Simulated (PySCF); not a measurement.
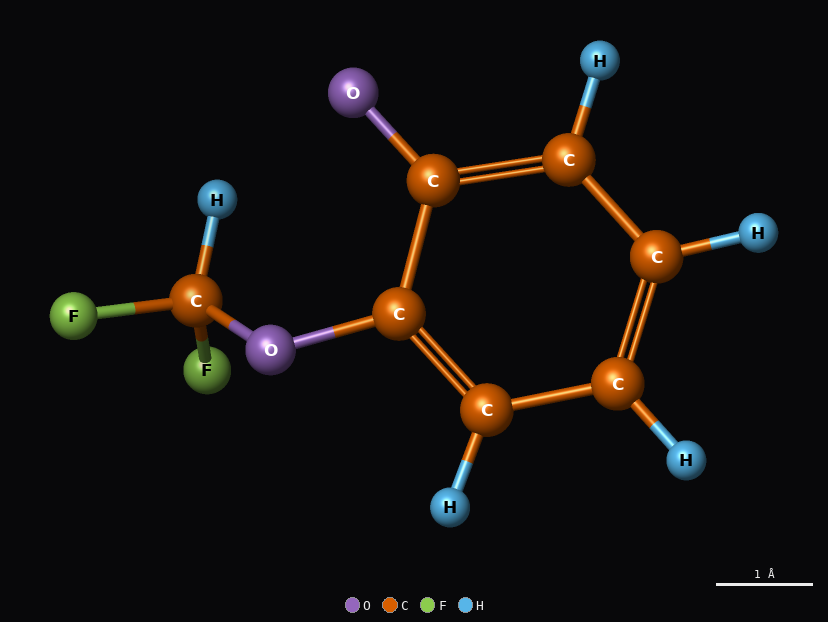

Rendered structure (ball-and-stick style).

Charge −1, singlet.

Description:

It has 16 atoms: 7 carbon, 5 hydrogen, 2 fluorine and 2 oxygen (C₇H₅F₂O₂⁻). As SMILES it reads `[O-]c1ccccc1OC(F)F`. Independent rings (smallest set): 1 of 6 members, 1 of them aromatic. Among its groups: ether, C–F bond. This geometry has C1 symmetry. Coordination: 6 C trigonal planar; 1 O bent; 1 C tetrahedral.

The parts below concern this one geometry. Atoms keep their numbers from picture to picture. The geometry was computed by an optimisation with PBE0-D3(BJ)/def2-SVP. No frequency run is at hand to confirm it as a minimum.

**Geometry**

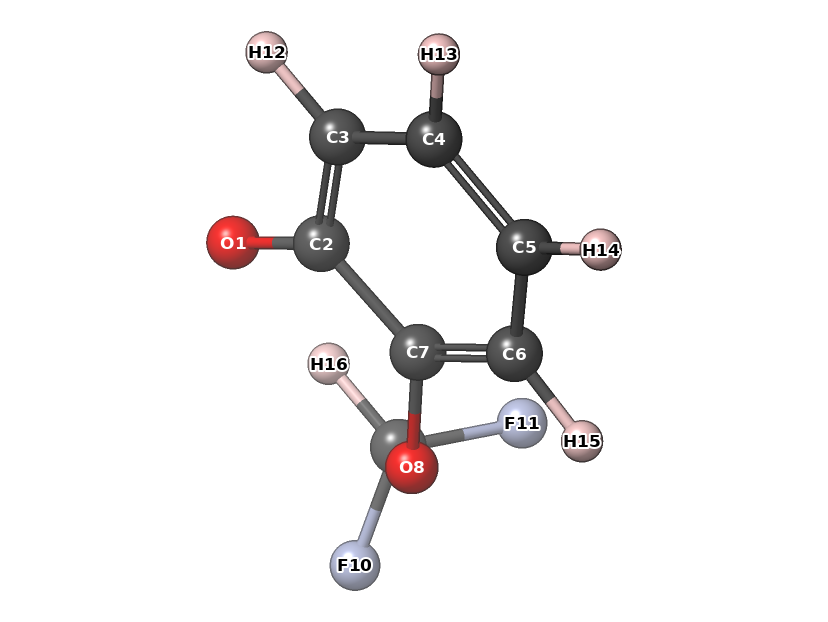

C9 lies behind O8. The molecule seen nearly along the O8–C9 bond, O8 in front. Depth is shown by fading: the farther an atom, the more it takes the colour of the background. No frequency run is at hand to confirm it as a minimum.

> What is the torsion angle C7–O8–C9–F10? The sign is positive where the front bond must turn clockwise to cover the back bond.

−162°, antiperiplanar (anti).

**Electronic properties**

No frequency run is at hand to confirm it as a minimum. Method: PBE0/pcSseg-1 in chloroform (IEF-PCM) (PySCF 2.14.0).

> Estimate the HOMO energy (Kohn–Sham orbital).

−4.16 eV.

**Quadrupole coupling**

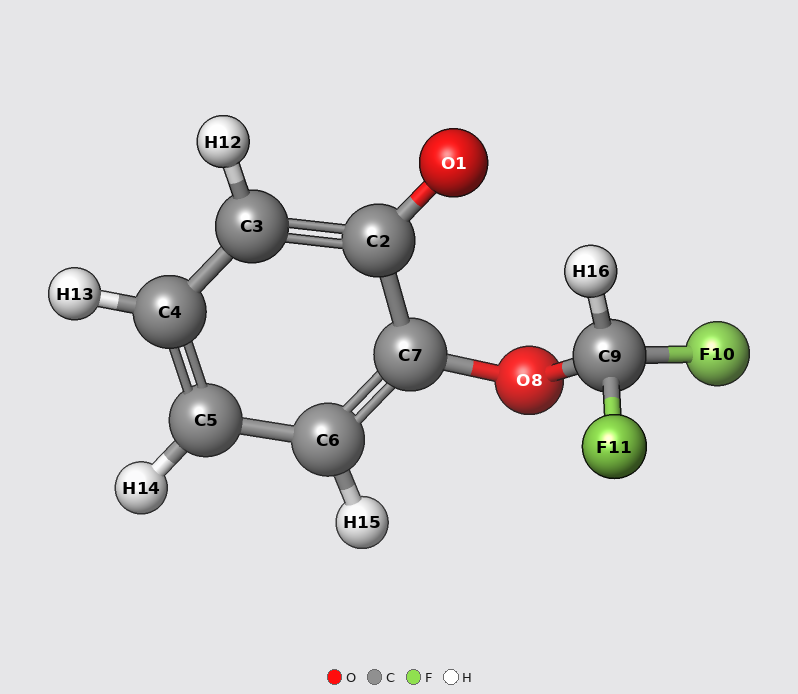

No frequency run is at hand to confirm it as a minimum. Electric field gradients from the ground-state density, PBE0/pcSseg-1 in chloroform (IEF-PCM) (PySCF 2.14.0), non-relativistic apart from any core potentials.

Give the largest field-gradient component, the quadrupole coupling constant and the asymmetry for 17O at O1 (Q = −25.6 mb), 17O at O8 (Q = −25.6 mb), 2H at H12 (Q = 2.86 mb), 2H at H13 (Q = 2.86 mb), 2H at H14 (Q = 2.86 mb), 2H at H15 (Q = 2.86 mb).

```json
{"atom": "O1", "V_zz (a.u.)": "−1.365", "e²qQ/h (MHz)": "8.21", "η": "0.87"}
{"atom": "O8", "V_zz (a.u.)": "1.852", "e²qQ/h (MHz)": "−11.14", "η": "0.82"}
{"atom": "H12", "V_zz (a.u.)": "0.309", "e²qQ/h (MHz)": "0.208", "η": "0.07"}
{"atom": "H13", "V_zz (a.u.)": "0.302", "e²qQ/h (MHz)": "0.203", "η": "0.06"}
{"atom": "H14", "V_zz (a.u.)": "0.311", "e²qQ/h (MHz)": "0.209", "η": "0.10"}
{"atom": "H15", "V_zz (a.u.)": "0.304", "e²qQ/h (MHz)": "0.205", "η": "0.06"}
```

**Charges**

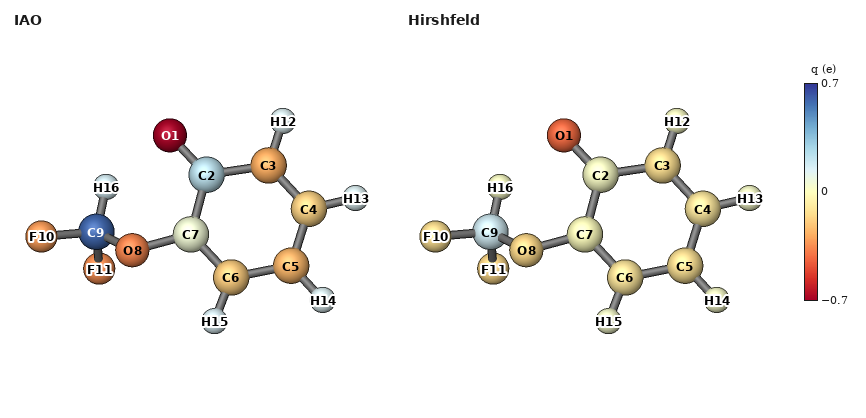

Atomic charges of one calculation by 2 schemes, on one colour scale. No frequency run is at hand to confirm it as a minimum. Level of theory: PBE0/pcSseg-1 in chloroform (IEF-PCM) (PySCF 2.14.0).

> Which scheme gives the most polar picture (largest mean size of the charges)?

The IAO charges are the largest in size here.

> On which atom do the schemes disagree most?

On C9 (from 0.18 to 0.59 e).

List the charges (e), one line for each set of equivalent atoms.

```
atom    IAO  Hirshfeld
  O1  −0.69      −0.42
  C2   0.23       0.02
  C3  −0.27      −0.13
  C4  −0.17      −0.09
  C5  −0.25      −0.13
  C6  −0.19      −0.10
  C7   0.06       0.00
  O8  −0.36      −0.16
  C9   0.59       0.18
 F10  −0.32      −0.14
 F11  −0.34      −0.16
 H12   0.13       0.02
 H13   0.14       0.03
 H14   0.13       0.03
 H15   0.15       0.03
 H16   0.16       0.02
```

Wall times with 16 atoms in the input: PBE0/pcSseg-1 NMR shielding, 75 s; PBE0-D3(BJ)/def2-SVP geometry optimisation, 4.7 min. They ran on one thread (processor not recorded). This isn't a like-for-like benchmark.
